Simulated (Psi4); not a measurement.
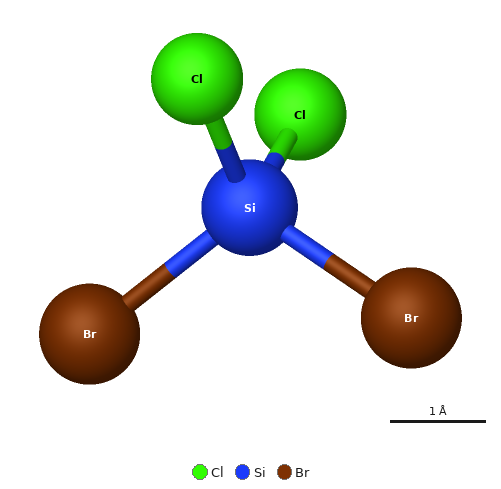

Figure 1. The structure as given in the input (ball-and-stick view, seen at a tilt). Bond lengths as drawn: Br–Si 2.19 Å and Cl–Si 2.02 to 2.03 Å.

# Single-point calculation, with input and output: SiBr₂Cl₂

- system: SiBr₂Cl₂, SMILES Cl[Si](Cl)(Br)Br
- method: MP2/def2-QZVPP, RHF (Psi4 1.11)

The geometry was optimised with PBE0/def2-TZVP.

### Input file (job.inp)
```
memory 3300 MB

molecule {
  Cl    -1.17287364    -0.49953398     3.62041101
  Si     0.06525224    -0.07710083     0.02380299
  Cl     3.02906090    -2.42654251    -0.55783959
  Br    -2.98620002    -1.02973633    -2.60289743
  Br     1.27014918     3.83661080    -0.56658714
  units bohr
  symmetry c1
}

set {
  basis def2-QZVPP
  scf_type df
  num_frozen_docc 33
}

energy_value, wavefunction = energy('mp2', return_wfn=True)
```

Machine: 2 threads of Intel Xeon @ 2.50GHz (Skylake/Cascade Lake), 189 GiB of memory available, shared host.

Run as:
```bash
psi4 job.inp job.out -n 2
```

### Output
```
Psi4 1.11 release

   => Loading Basis Set <=

    Name: DEF2-QZVPP
    Role: ORBITAL
    Keyword: BASIS

         ---------------------------------------------------------
                                   SCF
                              RHF Reference
                        2 Threads,   3147 MiB Core
         ---------------------------------------------------------

  ==> Geometry <==

    Molecular point group: c1
    Full point group: C1

    Geometry (in Bohr), charge = 0, multiplicity = 1:

       Center              X                  Y                   Z               Mass
    ------------   -----------------  -----------------  -----------------  -----------------
         CL          -0.904278400588    -0.957147614043     4.177084254848    34.968852682000
         SI           0.333847479412    -0.534714464043     0.580476234848    27.976926534650
         CL           3.297656139412    -2.884156144043    -0.001166345152    34.968852682000
         BR          -2.717604780588    -1.487349964043    -2.046224185152    78.918337600000
         BR           1.538744419412     3.378997165957    -0.009913895152    78.918337600000

  Running in c1 symmetry.

  Rotational constants: A =      0.03489  B =      0.02416  C =      0.02105 [cm^-1]
  Rotational constants: A =   1046.03117  B =    724.27138  C =    631.16610 [MHz]
  Nuclear repulsion =  954.251161530987929

  Charge       = 0
  Multiplicity = 1
  Electrons    = 118
  Nalpha       = 59
  Nbeta        = 59

  ==> Algorithm <==

  SCF Algorithm Type is DF.
  DIIS enabled.
  MOM disabled.
  Fractional occupation disabled.
  Guess Type is SAD.
  Energy threshold   = 1.00e-08
  Density threshold  = 1.00e-08
  Integral threshold = 1.00e-12

  ==> Primary Basis <==

  Basis Set: DEF2-QZVPP
    Blend: DEF2-QZVPP
    Number of shells: 120
    Number of basis functions: 388
    Number of Cartesian functions: 480
    Spherical Harmonics?: true
    Max angular momentum: 4

   => Loading Basis Set <=

    Name: (DEF2-QZVPP AUX)
    Role: JKFIT
    Keyword: DF_BASIS_SCF

  ==> Integral Setup <==

  DFHelper Memory: AOs need 0.954 GiB; user supplied 2.305 GiB.
  SCF_SUBTYPE=INCORE selected. In-core MEM_DF algorithm will be used.
  Using in-core AOs.

  ==> MemDFJK: Density-Fitted J/K Matrices <==

    J tasked:                   Yes
    K tasked:                   Yes
    wK tasked:                   No
    Memory [MiB]:              2360
    Algorithm:                 Core
    Schwarz Cutoff:           1E-12
    Mask sparsity (%):      11.5860
    Fitting Condition:        1E-10

   => Auxiliary Basis Set <=

  Basis Set: (DEF2-QZVPP AUX)
    Blend: DEF2-UNIVERSAL-JKFIT
    Number of shells: 234
    Number of basis functions: 916
    Number of Cartesian functions: 1207
    Spherical Harmonics?: true
    Max angular momentum: 5

  Minimum eigenvalue in the overlap matrix is 1.7562887909E-04.
  Reciprocal condition number of the overlap matrix is 2.6751175196E-05.
    Using symmetric orthogonalization.

  ==> Pre-Iterations <==

  SCF Guess: Superposition of Atomic Densities via on-the-fly atomic UHF (no occupation information).

   -------------------------
    Irrep   Nso     Nmo
   -------------------------
     A        388     388
   -------------------------
    Total     388     388
   -------------------------

  ==> Iterations <==

                           Total Energy        Delta E     RMS |[F,P]|

   @DF-RHF iter SAD: -6349.68537969237332   -6.34969e+03   0.00000e+00
   @DF-RHF iter   1: -6352.55420627812146   -2.86883e+00   6.27736e-03 DIIS/ADIIS
   @DF-RHF iter   2: -6352.89989566994882   -3.45689e-01   4.16445e-03 DIIS/ADIIS
   @DF-RHF iter   3: -6353.13897762323268   -2.39082e-01   1.64703e-04 DIIS/ADIIS
   @DF-RHF iter   4: -6353.14035780860559   -1.38019e-03   6.88875e-05 DIIS
   @DF-RHF iter   5: -6353.14072417556145   -3.66367e-04   1.92162e-05 DIIS
   @DF-RHF iter   6: -6353.14077928172628   -5.51062e-05   5.26572e-06 DIIS
   @DF-RHF iter   7: -6353.14078598897231   -6.70725e-06   1.27200e-06 DIIS
   @DF-RHF iter   8: -6353.14078616957704   -1.80605e-07   2.28859e-07 DIIS
   @DF-RHF iter   9: -6353.14078617733048   -7.75344e-09   5.67301e-08 DIIS
   @DF-RHF iter  10: -6353.14078617765972   -3.29237e-10   1.43891e-08 DIIS
   @DF-RHF iter  11: -6353.14078617768155   -2.18279e-11   3.85919e-09 DIIS
  Energy and wave function converged.

  ==> Post-Iterations <==

    Orbital Energies [Eh]
    ---------------------

    Doubly Occupied:

       1A   -490.045876     2A   -490.045853     3A   -104.860908
       4A   -104.860789     5A    -68.939555     6A    -65.186768
       7A    -65.186746     8A    -58.541788     9A    -58.541766
      10A    -58.541035    11A    -58.541035    12A    -58.541013
      13A    -58.541013    14A    -10.587849    15A    -10.587727
      16A     -9.859849    17A     -9.859827    18A     -8.054601
      19A     -8.054480    20A     -8.053396    21A     -8.053395
      22A     -8.053275    23A     -8.053274    24A     -7.469920
      25A     -7.469898    26A     -7.465720    27A     -7.465720
      28A     -7.465698    29A     -7.465698    30A     -6.271517
      31A     -4.378995    32A     -4.378973    33A     -4.378959
      34A     -3.212829    35A     -3.212805    36A     -3.210460
      37A     -3.210458    38A     -3.210436    39A     -3.210435
      40A     -3.205047    41A     -3.205047    42A     -3.205024
      43A     -3.205024    44A     -1.154914    45A     -1.118507
      46A     -1.052370    47A     -1.032953    48A     -0.706788
      49A     -0.588989    50A     -0.575240    51A     -0.567991
      52A     -0.508894    53A     -0.508799    54A     -0.489121
      55A     -0.479570    56A     -0.465764    57A     -0.449023
      58A     -0.440537    59A     -0.432574

    Virtual:

      60A      0.085722    61A      0.126846    62A      0.128805
      63A      0.131452    64A      0.138732    65A      0.163146
      66A      0.167664    67A      0.170157    68A      0.222389
      69A      0.225196    70A      0.230542    71A      0.232430
      72A      0.235275    73A      0.304368    74A      0.305537
      75A      0.305978    76A      0.306950    77A      0.311936
      78A      0.319159    79A      0.329016    80A      0.333667
      81A      0.337710    82A      0.355317    83A      0.358225
      84A      0.359545    85A      0.479103    86A      0.480037
      87A      0.488515    88A      0.505213    89A      0.509582
      90A      0.529778    91A      0.531489    92A      0.533596
      93A      0.581435    94A      0.590989    95A      0.612533
      96A      0.618645    97A      0.623074    98A      0.635761
      99A      0.652526   100A      0.665346   101A      0.670989
     102A      0.673004   103A      0.735777   104A      0.740807
     105A      0.751041   106A      0.761545   107A      0.770338
     108A      0.788854   109A      0.859112   110A      0.881610
     111A      0.883245   112A      0.922389   113A      0.931968
     114A      0.933396   115A      0.955338   116A      0.993143
     117A      1.015285   118A      1.045422   119A      1.046593
     120A      1.054216   121A      1.108373   122A      1.116362
     123A      1.120719   124A      1.145918   125A      1.200227
     126A      1.210992   127A      1.231535   128A      1.235340
     129A      1.242827   130A      1.271986   131A      1.283890
     132A      1.300918   133A      1.308595   134A      1.318035
     135A      1.342854   136A      1.355573   137A      1.357943
     138A      1.395900   139A      1.401993   140A      1.411343
     141A      1.425510   142A      1.431834   143A      1.435993
     144A      1.453170   145A      1.462910   146A      1.465540
     147A      1.485713   148A      1.491639   149A      1.492743
     150A      1.511395   151A      1.521190   152A      1.557808
     153A      1.558354   154A      1.561183   155A      1.574252
     156A      1.617920   157A      1.623480   158A      1.627343
     159A      1.657271   160A      1.707558   161A      1.709161
     162A      1.738662   163A      1.741425   164A      1.750141
     165A      1.758814   166A      1.780289   167A      1.837063
     168A      1.846529   169A      1.862284   170A      1.924587
     171A      1.952674   172A      1.965391   173A      1.975493
     174A      1.992223   175A      1.996403   176A      1.999885
     177A      2.003438   178A      2.010061   179A      2.036221
     180A      2.039275   181A      2.040787   182A      2.058520
     183A      2.179516   184A      2.193047   185A      2.253014
     186A      2.280130   187A      2.329137   188A      2.348494
     189A      2.367835   190A      2.368655   191A      2.427033
     192A      2.440383   193A      2.468906   194A      2.480423
     195A      2.519217   196A      2.547287   197A      2.550908
     198A      2.606625   199A      2.613531   200A      2.661300
     201A      2.697985   202A      2.703617   203A      2.774317
     204A      2.779644   205A      2.799057   206A      2.828653
     207A      2.867551   208A      2.869675   209A      2.978503
     210A      2.983480   211A      2.985167   212A      2.989670
     213A      2.990865   214A      2.991384   215A      2.991615
     216A      2.995212   217A      3.015743   218A      3.033115
     219A      3.035525   220A      3.047174   221A      3.047201
     222A      3.070975   223A      3.084035   224A      3.116679
     225A      3.122144   226A      3.137800   227A      3.138980
     228A      3.143798   229A      3.183500   230A      3.200352
     231A      3.306275   232A      3.340373   233A      3.366144
     234A      3.426505   235A      3.478600   236A      3.521638
     237A      3.541671   238A      3.544269   239A      3.631653
     240A      3.631900   241A      3.659427   242A      3.682943
     243A      3.784247   244A      3.784961   245A      3.794417
     246A      3.795515   247A      3.828010   248A      3.833810
     249A      3.839099   250A      3.901207   251A      3.930139
     252A      3.934044   253A      3.935302   254A      3.935843
     255A      3.952123   256A      3.965047   257A      3.980047
     258A      4.006158   259A      4.010346   260A      4.044068
     261A      4.067651   262A      4.086827   263A      4.106685
     264A      4.178376   265A      4.217575   266A      4.241595
     267A      4.249241   268A      4.268448   269A      4.280494
     270A      4.316575   271A      4.316917   272A      4.332355
     273A      4.333103   274A      4.348271   275A      4.393648
     276A      4.403329   277A      4.405132   278A      4.405384
     279A      4.425786   280A      4.450514   281A      4.487378
     282A      4.525008   283A      4.540513   284A      4.569909
     285A      4.620670   286A      4.638150   287A      4.640703
     288A      4.661062   289A      4.760380   290A      4.868619
     291A      4.922437   292A      5.018226   293A      5.042389
     294A      5.065751   295A      5.066712   296A      5.123932
     297A      5.333987   298A      5.390987   299A      5.483407
     300A      5.505207   301A      5.527383   302A      5.552526
     303A      5.668978   304A      5.684050   305A      5.742073
     306A      5.756619   307A      5.763099   308A      6.035508
     309A      6.040855   310A      6.162591   311A      6.162654
     312A      6.488198   313A      6.635563   314A      6.734636
     315A      8.581036   316A      8.658707   317A      9.022179
     318A      9.142774   319A      9.990096   320A      9.990835
     321A      9.994311   322A      9.994786   323A     10.028237
     324A     10.034204   325A     10.044120   326A     10.059826
     327A     10.091699   328A     10.096229   329A     10.106206
     330A     10.112002   331A     10.120962   332A     10.144388
     333A     11.294560   334A     11.302386   335A     11.319647
     336A     11.329451   337A     11.425171   338A     11.431235
     339A     11.447121   340A     11.458266   341A     11.607370
     342A     11.636726   343A     13.010626   344A     13.124980
     345A     13.247892   346A     14.469721   347A     14.484453
     348A     14.525877   349A     14.545886   350A     14.881245
     351A     14.947978   352A     17.216146   353A     29.762942
     354A     29.815427   355A     30.138364   356A     30.218749
     357A     35.551601   358A     35.552218   359A     35.553683
     360A     35.553720   361A     35.570560   362A     35.574159
     363A     35.577820   364A     35.586989   365A     35.603971
     366A     35.605707   367A     35.610516   368A     35.613976
     369A     35.618704   370A     35.628714   371A     43.262706
     372A     43.266592   373A     43.270920   374A     43.273594
     375A     43.329565   376A     43.333567   377A     59.292997
     378A     96.648037   379A     96.708175   380A    100.177295
     381A    100.238383   382A    319.749801   383A    325.171774
     384A    325.228899   385A    530.395383   386A    530.492257
     387A   1828.110107   388A   1828.211601

    Final Occupation by Irrep:
              A
    DOCC [    59 ]
    NA   [    59 ]
    NB   [    59 ]

  @DF-RHF Final Energy: -6353.14078617768155

   => Energetics <=

    Nuclear Repulsion Energy =            954.2511615309879289
    One-Electron Energy =              -10741.8588726507332467
    Two-Electron Energy =                3434.4669249420635424
    Total Energy =                      -6353.1407861776806385

Computation Completed

Properties will be evaluated at   0.000000,   0.000000,   0.000000 [a0]

Properties computed using the SCF density matrix

 Multipole Moments:

 ------------------------------------------------------------------------------------
     Multipole            Electronic (a.u.)      Nuclear  (a.u.)        Total (a.u.)
 ------------------------------------------------------------------------------------

 L = 1.  Multiply by 2.5417464519 to convert [e a0] to [Debye]
 Dipole X            :         -4.1144480            4.1011736           -0.0132743
 Dipole Y            :          6.6034069           -6.5805143            0.0228926
 Dipole Z            :         -7.1783647            7.1524389           -0.0259257
 Magnitude           :                                                    0.0370462

 ------------------------------------------------------------------------------------

	total time  =         35 seconds =       0.58 minutes

  //>>>>>>>>>>>>>>>>>>>>>>>>>>>>>>>>>>>//
  //               DFMP2               //
  //<<<<<<<<<<<<<<<<<<<<<<<<<<<<<<<<<<<//

   => Loading Basis Set <=

    Name: (DEF2-QZVPP AUX)
    Role: RIFIT
    Keyword: DF_BASIS_MP2

	 --------------------------------------------------------
	                          DF-MP2
	      2nd-Order Density-Fitted Moller-Plesset Theory
	              RMP2 Wavefunction,   2 Threads

	 --------------------------------------------------------

   => Auxiliary Basis Set <=

  Basis Set: (DEF2-QZVPP AUX)
    Blend: DEF2-QZVPP-RI
    Number of shells: 239
    Number of basis functions: 1097
    Number of Cartesian functions: 1552
    Spherical Harmonics?: true
    Max angular momentum: 6

	 --------------------------------------------------------
	                 NBF =   388, NAUX =  1097
	 --------------------------------------------------------
	   CLASS    FOCC     OCC    AOCC    AVIR     VIR    FVIR
	   PAIRS      33      59      26     329     329       0
	 --------------------------------------------------------

	-----------------------------------------------------------
	 ==================> DF-MP2 Energies <====================
	-----------------------------------------------------------
	 Reference Energy          =   -6353.1407861776815480 [Eh]
	 Singles Energy            =      -0.0000000000000000 [Eh]
	 Same-Spin Energy          =      -0.5471450490014573 [Eh]
	 Opposite-Spin Energy      =      -1.1768579848895400 [Eh]
	 Correlation Energy        =      -1.7240030338909973 [Eh]
	 Total Energy              =   -6354.8647892115723153 [Eh]
	-----------------------------------------------------------
	 ================> DF-SCS-MP2 Energies <==================
	-----------------------------------------------------------
	 SCS Same-Spin Scale       =       0.3333333333333333 [-]
	 SCS Opposite-Spin Scale   =       1.2000000000000000 [-]
	 SCS Same-Spin Energy      =      -0.1823816830004858 [Eh]
	 SCS Opposite-Spin Energy  =      -1.4122295818674480 [Eh]
	 SCS Correlation Energy    =      -1.5946112648679338 [Eh]
	 SCS Total Energy          =   -6354.7353974425495835 [Eh]
	-----------------------------------------------------------

	total time  =         12 seconds =       0.20 minutes

    Psi4 run time: 0:00:47.37
```

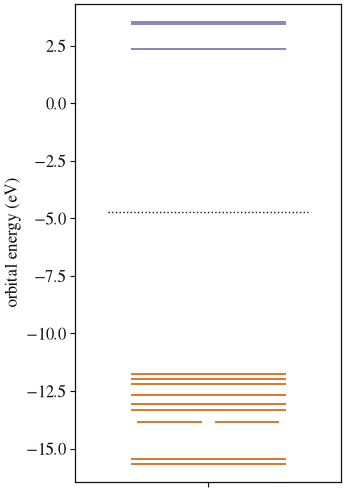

Figure 2. Orbital energies near the frontier (SCF reference); the dotted line parts filled from empty levels, and levels within 0.02 eV of each other stand side by side. Highest filled −11.77 eV, lowest empty 2.33 eV, 14.10 eV apart.

### Key numbers

- outcome: converged
- total energy: −6354.864789 hartree
- SCF energy: −6353.140786 hartree
- MP2 energy: −6354.864789 hartree
- correlation energy: −1.724003 hartree
- basis functions: 388
- HOMO of the SCF reference: −11.77 eV
- LUMO of the SCF reference: 2.33 eV
- wall time: 50 s (CPU time 87 s)
- peak memory: 1.7 GiB
